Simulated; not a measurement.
**Run report: CH11NOSi3, geometry relaxation (part 2 of 2)**

CH11NOSi3, SMILES NC(O)([SiH3])[SiH2][SiH3]; RKS r2SCAN/STO-3G. It belongs to a series of runs on one base structure; here: start relaxed.

Geometry of the input (Å):
```
N  -2.0199  -0.2468  1.0850
C  -0.9599  -0.2161  0.1148
O  -1.6028  0.0659  -1.1595
Si 0.0469  -1.8974  0.2644
Si 0.3652  1.0401  0.6967
Si 1.9962  1.3474  -0.8982
H  -2.5042  0.7080  0.9938
H  -2.7346  -0.8395  0.7216
H  -0.9301  -0.1177  -1.8135
H  0.6428  -2.1005  1.6066
H  -0.9985  -3.0209  0.0598
H  1.0052  -1.9785  -0.8020
H  -0.3552  2.3928  0.9074
H  0.9508  0.6809  2.0389
H  1.3525  1.4788  -2.2250
H  2.8540  2.5503  -0.5880
H  2.8727  0.1528  -0.9625
```

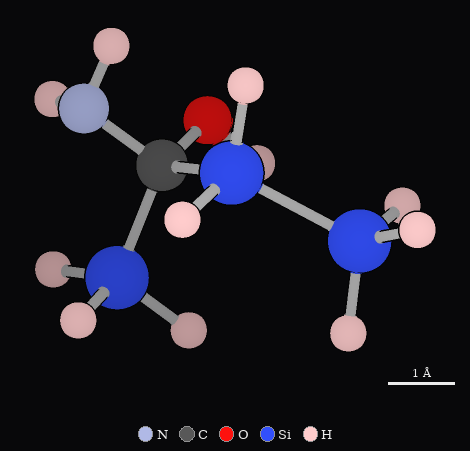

*The geometry at step 5 of the log (ball-and-stick view, seen at a tilt).*

Trajectory as extended XYZ (Å, eV, eV/Å), 9 frames, from step=1 to step=9
```
17
Properties=species:S:1:pos:R:3:forces:R:3 step=1 energy=-28046.00088
N    -2.0199   -0.2468    1.0850   -0.0722   2.8862   3.0253
C    -0.9599   -0.2161    0.1148    2.9425  -1.0641  -0.4906
O    -1.6028    0.0659   -1.1595   -2.9291   0.7966   1.7904
Si    0.0469   -1.8974    0.2644   -2.7921  -1.8338   0.2399
Si    0.3652    1.0401    0.6967   -0.0529   2.8066   0.8618
Si    1.9962    1.3474   -0.8982    0.3587   0.1086   0.2537
H    -2.5042    0.7080    0.9938    0.3858  -0.5295   0.3042
H    -2.7346   -0.8395    0.7216   -2.1563  -2.2747  -1.2049
H    -0.9301   -0.1177   -1.8135    2.9500  -0.7120  -2.8251
H     0.6428   -2.1005    1.6066   -0.1767   0.3203  -0.8910
H    -0.9985   -3.0209    0.0598    1.5847   1.3490   0.2340
H     1.0052   -1.9785   -0.8020    0.3505   0.0058  -0.0722
H    -0.3552    2.3928    0.9074    0.9710  -1.6912  -0.2395
H     0.9508    0.6809    2.0389   -0.5484   0.1161  -1.2483
H     1.3525    1.4788   -2.2250    0.4564   0.0751   0.6864
H     2.8540    2.5503   -0.5880   -0.8451  -1.1189  -0.4256
H     2.8727    0.1528   -0.9625   -0.4268   0.7599   0.0015
17
Properties=species:S:1:pos:R:3:forces:R:3 step=2 energy=-28046.82934
N    -1.9909   -0.2170    1.1523   -0.5522   0.3093   0.9999
C    -0.8916   -0.2208    0.1564    0.8048  -0.6668  -0.4829
O    -1.5178    0.0297   -1.1517   -1.0327   0.3223  -0.4142
Si   -0.1042   -2.0127    0.2263    0.8926   1.0529   0.4870
Si    0.3372    1.1874    0.6778    0.5487  -1.0198   0.1915
Si    1.9731    1.3582   -0.8649    0.0949   0.2944  -0.3260
H    -2.4823    0.7170    1.0473   -0.0040  -0.0508  -0.0528
H    -2.7143   -0.8884    0.7874   -0.2622  -0.1796  -0.1717
H    -0.7730   -0.1267   -1.8247    0.5306  -0.0619  -0.1714
H     0.5635   -2.1115    1.5140   -0.1538  -0.2195  -0.1571
H    -0.9980   -3.1217    0.0281   -0.3329   0.0240  -0.0332
H     0.9383   -2.0580   -0.7812   -0.1438  -0.0845  -0.0421
H    -0.3364    2.4425    0.8980   -0.2015   0.0892  -0.0722
H     0.9115    0.7469    1.9379   -0.0280   0.2148  -0.0503
H     1.4006    1.5332   -2.1869    0.0143  -0.0432   0.0901
H     2.7973    2.5215   -0.6242    0.0094   0.0147   0.0408
H     2.8680    0.2199   -0.9514   -0.1840   0.0044   0.1646
17
Properties=species:S:1:pos:R:3:forces:R:3 step=3 energy=-28046.95839
N    -2.0192   -0.2173    1.1635   -0.0885  -0.0841   0.4270
C    -0.9094   -0.2404    0.1455    0.5799  -0.2749  -0.0738
O    -1.5427    0.0271   -1.1697   -0.2720   0.0368  -0.2073
Si   -0.0669   -1.9871    0.2510    0.0566   0.4045   0.0137
Si    0.3672    1.1208    0.6708   -0.0459  -0.1173  -0.0655
Si    1.9811    1.3873   -0.8810    0.0065  -0.1099  -0.0487
H    -2.4980    0.7208    1.0502    0.0026   0.0566  -0.1204
H    -2.7573   -0.8829    0.7932    0.0112   0.0090  -0.0890
H    -0.7678   -0.0913   -1.8330    0.1037   0.0012   0.0689
H     0.5866   -2.1376    1.5335   -0.0532  -0.0337  -0.0315
H    -1.0095   -3.0572    0.0478   -0.1419  -0.0749  -0.0102
H     0.9496   -2.0594   -0.7802   -0.0770  -0.0090   0.0176
H    -0.3316    2.3687    0.8592   -0.1294   0.1093   0.0557
H     0.9351    0.7275    1.9428    0.0325   0.0413   0.0061
H     1.4132    1.5488   -2.2020   -0.0228  -0.0352   0.0069
H     2.8067    2.5449   -0.6333    0.0164   0.0532   0.0822
H     2.8439    0.2269   -0.9178    0.0212   0.0272  -0.0317
17
Properties=species:S:1:pos:R:3:forces:R:3 step=4 energy=-28046.96650
N    -2.0085   -0.2057    1.1861    0.2528  -0.2129  -0.0981
C    -0.9003   -0.2485    0.1532    0.6419  -0.0193  -0.1007
O    -1.5350    0.0250   -1.1729    0.0124  -0.0797   0.0920
Si   -0.0986   -2.0010    0.2555   -0.0344   0.2977   0.0422
Si    0.3783    1.1068    0.6680   -0.0306  -0.0360  -0.0619
Si    1.9918    1.4083   -0.8780   -0.0179  -0.0250  -0.0327
H    -2.4900    0.7163    0.9936   -0.2091   0.1838  -0.0262
H    -2.6988   -0.8952    0.7778   -0.4478  -0.0588   0.1045
H    -0.7391   -0.0992   -1.8139   -0.0674   0.0377   0.0377
H     0.5998   -2.1535    1.5119   -0.0189  -0.0422  -0.0012
H    -1.0946   -3.0315    0.1104   -0.1115  -0.0999  -0.0002
H     0.8581   -2.1190   -0.8196    0.0489  -0.0278  -0.0661
H    -0.3337    2.3484    0.8688   -0.0693   0.0592   0.0405
H     0.9549    0.7099    1.9336    0.0354   0.0345   0.0413
H     1.4254    1.5182   -2.2043   -0.0149  -0.0228  -0.0127
H     2.7465    2.6147   -0.6344    0.0140   0.0511   0.0461
H     2.9247    0.3055   -0.8954    0.0162  -0.0397  -0.0046
17
Properties=species:S:1:pos:R:3:forces:R:3 step=5 energy=-28046.98391
N    -2.0046   -0.2142    1.1773    0.0857  -0.0688   0.0349
C    -0.8854   -0.2524    0.1485    0.1290  -0.0210   0.0413
O    -1.5337    0.0108   -1.1709    0.1091  -0.0316  -0.0143
Si   -0.0870   -1.9985    0.2548   -0.0804   0.0311  -0.0180
Si    0.3769    1.1166    0.6651   -0.0758  -0.0382  -0.0160
Si    1.9911    1.4000   -0.8837   -0.0403   0.0552   0.0122
H    -2.4783    0.7209    1.0093   -0.0439   0.0403  -0.0307
H    -2.7304   -0.8840    0.7845   -0.0487   0.0149   0.0020
H    -0.7376   -0.0783   -1.8182   -0.0738   0.0270   0.0260
H     0.5900   -2.1701    1.5201    0.0094  -0.0044  -0.0007
H    -1.0900   -3.0272    0.0962   -0.0200  -0.0063  -0.0052
H     0.8813   -2.1214   -0.8131    0.0116  -0.0133  -0.0041
H    -0.3619    2.3454    0.8716    0.0181   0.0203  -0.0297
H     0.9676    0.7435    1.9325   -0.0045  -0.0099   0.0208
H     1.4197    1.5194   -2.2073    0.0112   0.0110  -0.0116
H     2.7491    2.6011   -0.6148    0.0200   0.0075  -0.0294
H     2.9143    0.2879   -0.9114   -0.0069  -0.0138   0.0226
17
Properties=species:S:1:pos:R:3:forces:R:3 step=6 energy=-28046.98577
N    -1.9969   -0.2273    1.1816    0.0373  -0.0411   0.0498
C    -0.8785   -0.2513    0.1516    0.0693  -0.0905   0.0328
O    -1.5310    0.0092   -1.1648   -0.0299   0.0081   0.0430
Si   -0.0871   -2.0021    0.2512   -0.0893   0.0630   0.0174
Si    0.3724    1.1229    0.6623   -0.0090   0.0549   0.0030
Si    1.9895    1.3948   -0.8854   -0.0044   0.0190   0.0273
H    -2.4941    0.6947    1.0040   -0.0098   0.0259  -0.0256
H    -2.7085   -0.9175    0.7980   -0.0398   0.0170   0.0014
H    -0.7256    0.0107   -1.8010    0.0438  -0.0030  -0.0870
H     0.5836   -2.1825    1.5185    0.0190  -0.0088   0.0018
H    -1.1069   -3.0140    0.0928   -0.0055  -0.0181  -0.0115
H     0.8813   -2.1363   -0.8138    0.0223  -0.0135  -0.0244
H    -0.3624    2.3582    0.8463   -0.0025  -0.0084  -0.0145
H     0.9605    0.7677    1.9360   -0.0063  -0.0145   0.0207
H     1.4230    1.4948   -2.2126    0.0074   0.0161  -0.0140
H     2.7515    2.5971   -0.6311   -0.0014   0.0026  -0.0283
H     2.9104    0.2803   -0.8933   -0.0011  -0.0088   0.0081
17
Properties=species:S:1:pos:R:3:forces:R:3 step=7 energy=-28046.86842 accepted=F
N    -1.9545   -0.2209    1.1953   -0.1898   0.1050  -0.0048
C    -0.8351   -0.2826    0.1630   -0.2220   0.1711  -0.0824
O    -1.4896    0.0092   -1.1479   -0.0008  -0.0228  -0.0694
Si   -0.1282   -2.0620    0.2490    0.5339   0.0875  -0.1586
Si    0.3757    1.1245    0.7029   -0.0409   0.1886  -0.3010
Si    1.9636    1.4888   -0.8617    0.3685  -0.6656  -0.1533
H    -2.4091    0.7256    1.0178    0.0446  -0.0089   0.0461
H    -2.7047   -0.8603    0.7966    0.0008  -0.1009  -0.0016
H    -0.7028   -0.0364   -1.8113   -0.0188  -0.0234   0.1355
H     0.6003   -2.2560    1.4840   -0.1365  -0.0559   0.0441
H    -1.1472   -3.0767    0.0738   -0.0320   0.1370   0.0846
H     0.8345   -2.1872   -0.8271   -0.0740  -0.0596  -0.0093
H    -0.3932    2.3470    0.7810   -0.2053  -0.0513   0.2613
H     0.8820    0.7784    2.0177    0.1446   0.1480  -0.1184
H     1.4519    1.5386   -2.2131   -0.2881  -0.0601   0.0666
H     2.8184    2.6449   -0.7632   -0.0708   0.1710   0.3803
H     2.8192    0.3245   -0.8164    0.1867   0.0402  -0.1197
17
Properties=species:S:1:pos:R:3:forces:R:3 step=8 energy=-28046.98851
N    -1.9870   -0.2215    1.1870   -0.0171   0.0144  -0.0197
C    -0.8684   -0.2600    0.1538    0.0181   0.0041   0.0261
O    -1.5224    0.0048   -1.1613   -0.0097   0.0024  -0.0362
Si   -0.0970   -2.0149    0.2494    0.0038  -0.0083  -0.0017
Si    0.3746    1.1234    0.6635    0.0030   0.0056   0.0008
Si    1.9929    1.4114   -0.8803   -0.0025   0.0046   0.0000
H    -2.4699    0.7089    1.0041    0.0158  -0.0141   0.0081
H    -2.7126   -0.8972    0.8010    0.0034   0.0006   0.0030
H    -0.7244   -0.0283   -1.8094   -0.0117  -0.0027   0.0141
H     0.5879   -2.2037    1.5085    0.0035  -0.0051  -0.0021
H    -1.1276   -3.0179    0.0990   -0.0027   0.0003  -0.0005
H     0.8600   -2.1614   -0.8265   -0.0053  -0.0014   0.0041
H    -0.3770    2.3498    0.8367   -0.0010  -0.0037  -0.0003
H     0.9559    0.7748    1.9429    0.0005   0.0032   0.0029
H     1.4292    1.5091   -2.2092   -0.0006  -0.0009  -0.0027
H     2.7464    2.6203   -0.6327    0.0014  -0.0004   0.0004
H     2.9204    0.3019   -0.8860    0.0012   0.0013   0.0037
17
Properties=species:S:1:pos:R:3:forces:R:3 step=9 energy=-28046.98870
N    -1.9855   -0.2215    1.1876    0.0045  -0.0011   0.0026
C    -0.8669   -0.2608    0.1549   -0.0098   0.0026  -0.0058
O    -1.5240    0.0040   -1.1602    0.0087  -0.0025   0.0016
Si   -0.0992   -2.0177    0.2480    0.0030  -0.0068  -0.0038
Si    0.3755    1.1239    0.6627   -0.0040   0.0042   0.0035
Si    1.9952    1.4145   -0.8790    0.0010   0.0001  -0.0018
H    -2.4648    0.7106    1.0077    0.0011   0.0056   0.0030
H    -2.7128   -0.8940    0.7999   -0.0011  -0.0027   0.0003
H    -0.7279   -0.0350   -1.8098    0.0010  -0.0009  -0.0017
H     0.5913   -2.2102    1.5035    0.0009  -0.0005  -0.0022
H    -1.1335   -3.0175    0.1012   -0.0023   0.0028   0.0018
H     0.8520   -2.1672   -0.8324   -0.0012   0.0007   0.0018
H    -0.3794    2.3486    0.8333   -0.0004  -0.0007  -0.0004
H     0.9559    0.7798    1.9439   -0.0005  -0.0004  -0.0007
H     1.4345    1.5046   -2.2097   -0.0004  -0.0012  -0.0004
H     2.7425    2.6277   -0.6337   -0.0007   0.0000   0.0006
H     2.9283    0.3098   -0.8776    0.0002   0.0008   0.0015
```

Summary

| quantity | value |
| --- | --- |
| outcome | converged |
| total energy | −28046.9887 eV |
| mean-field energy | −28046.9887 eV |
| largest force (length of the vector) at the end | 0.012 eV/Å |
| hardware | 1 thread of an Arm (aarch64) CPU, shared host |
| wall time | 79 s |
| peak memory | 0.19 GiB |
